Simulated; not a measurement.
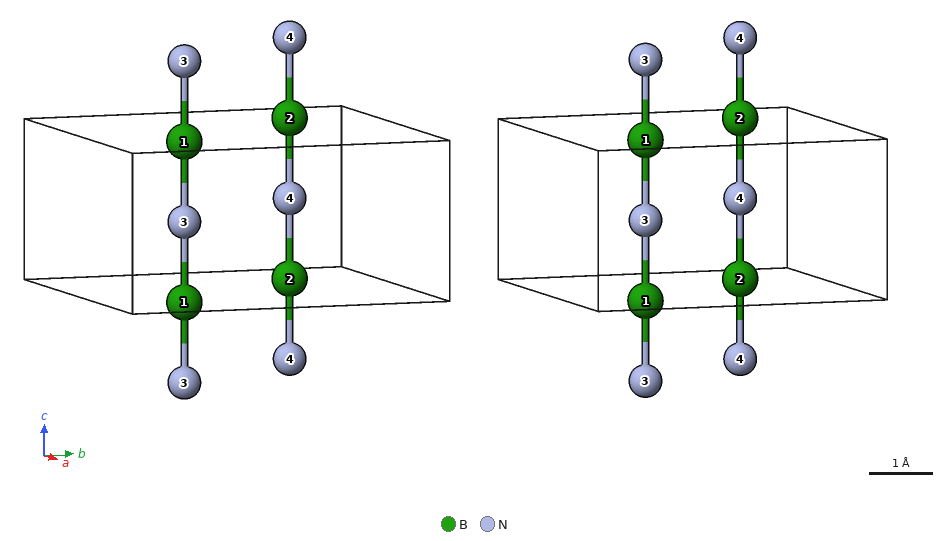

Two geometries of crystalline BN (built on the AuCd (B19) type) (coarse preliminary run), drawn at one scale. One is the start of a relaxation, the other its converged end. A ball-and-stick model of the cell of the calculation, reduced to other axes, seen slightly off an axis. Lengths and directions refer to the drawn axes.

Level of theory: DFT r2SCAN, scalar-relativistic, plane waves, PAW. Settings: plane-wave cutoff 500 eV; k-point mesh 6 × 4 × 4; occupations gaussian; smearing width 0.1 eV; collinear spin; cell and atoms relaxed; force threshold 0.04 eV/Å; at most 70 steps.

Which geometry has the lower energy?

The left one is the relaxed one. Case: AuCd (B19) type (Pmma, No. 51). The largest moves relative to the cell, 0.005 Å, are those of B1, B2, N3 and N4. B1 goes along −b. By element the largest moves are B 0.005 Å, N 0.005 Å. Cell: a 4.814 → 5.207 Å (+8.2 %), b 4.942 → 5.423 Å (+9.7 %), c 2.605 → 2.607 Å (+0.1 %). Volume +18.8 %. Within 0.06 Å the space group is Cmmm at the start and Cmmm at the end; at a tighter tolerance small leftover displacements or strains of the cell lower it. The energy falls by 13.7 meV per atom in 4 accepted moves (5 points after the start). The largest force component goes from 0.0032 to 0.0021 eV/Å. The pressure goes from 1.06 to 0.14 GPa. The SCF was repeated once at an unchanged geometry on a basis and grid sized afresh for the cell, which shifted the energy by 1.6 meV per atom at most. The program noted that the starting moments weren't kept. The run took 110 s on 1 thread of Arm Neoverse V2 (shared host), peak memory 0.51 GiB.

Limits of the set-up: layers or molecules are held without a dispersion correction, so their spacing is unreliable.
